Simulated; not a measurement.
**CHBrFSi (charge −1): density, localisation and related maps**

Input file:

```
crystal:
  periodic: [false, false, false]
  atoms:
    - symbol: C
      position_ang: [-0.963957, -0.352707, 0.061149]
    - symbol: Br
      position_ang: [-1.529714, -0.579790, 1.936160]
    - symbol: F
      position_ang: [0.616840, -0.284171, -2.107651]
    - symbol: Si
      position_ang: [0.724331, -0.619462, -0.405779]
    - symbol: H
      position_ang: [-1.837640, -0.061371, -0.530859]
basis:
  gaussian:
    orbitals: def2-TZVPD
hamiltonian:
  xc: {name: PBE0}
output: {forces: true, orbitals: {seedname: orbitals}}
total_charge: -1
```

Command:

```sh
dft run input.yaml --threads 2 --pin off --max-ram 4350MiB --events-out events.jsonl --progress --plain --runs-dir runs
```

Geometry: B3LYP-D3(BJ)/def2-SVPD.

All numbers below come from an electronic-structure code, isolated molecule in a Gaussian basis; Kohn-Sham density functional theory, functional PBE0.

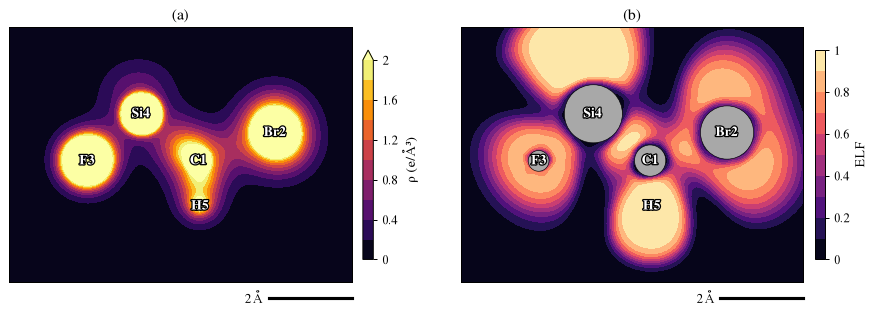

Figure 1. (a) total electron density; (b) ELF on the molecular plane. Grey discs cover the atomic cores in the ELF map.

Interpret the plot.

Answer. Atoms in the plane: C, Br, F, Si and H.
Si–F (1.74 Å): ρ is about 0.84 e/Å³ halfway; the ELF peaks at about 0.85 in the valence shell of F, 0.6 Å from its nucleus, and is about 0.55 at the midpoint.
C–Si (1.77 Å): ρ at the midpoint is about 1.1 e/Å³; the ELF peaks at about 0.95 between the atoms: a covalent bond.
C–Br (1.97 Å): ρ is about 0.98 e/Å³ halfway; the ELF peaks at about 0.80 between the atoms: a shared electron pair.
C–H (1.09 Å): ρ at the midpoint is about 2 e/Å³; the ELF climbs to about 1 towards the hydrogen, as it does in any bond to H; a covalent bond by its length.
The ELF also peaks beside F3, Br2 and Si4, away from the bonds: lone-pair regions.

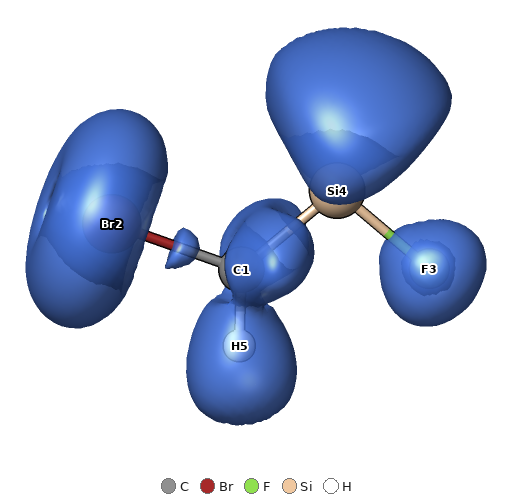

Figure 2. Isosurface of the electron localisation function at 0.75 (blue), seen at a tilt. Core shells and regions of very low density are left out.

Identify the bonds, lone pairs and shells in this picture.

Answer. The ELF exceeds this value in one region between bonded Br–C atoms (shared pairs), one ring or bowl of non-bonding electrons around Br, one lobe on Si, pointing away from the bonds (lone pairs), one region wrapped around F (its lone pairs, merged into a ring or cap) and one joined region spread over several atoms (C, H, Si), in which their bonds and any lone pairs are merged.

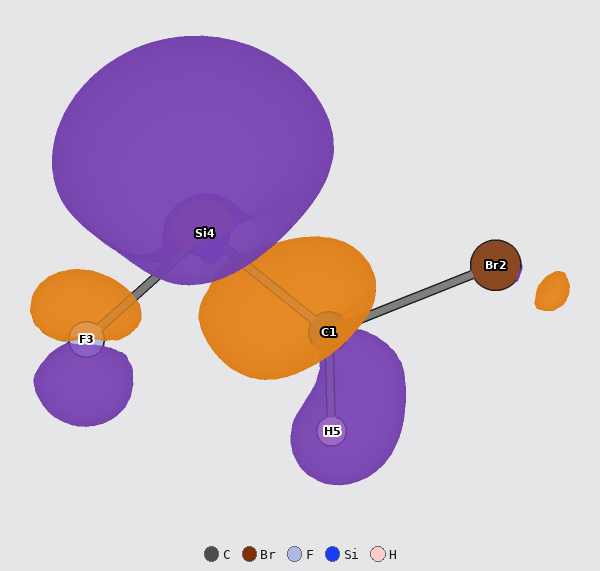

Figure 3. The HOMO−1 at ±0.1 Å⁻³ᐟ² (orange and purple are the two phases), seen at an oblique angle.

What is the character of this orbital?

Answer. Its weight (Hirshfeld) is mainly on Si4 (about 75 %), C1 (about 15 %) and F3 (about 10 %); it is symmetric in the molecular plane (an in-plane orbital: σ, lone-pair or in-plane π type). Its energy is −1.69 eV.

Cost: the run behind this (5 atoms in its input) needed 5.7 s of wall time on 2 threads of Arm Neoverse V2. The host was shared with other jobs. The program was a development build.
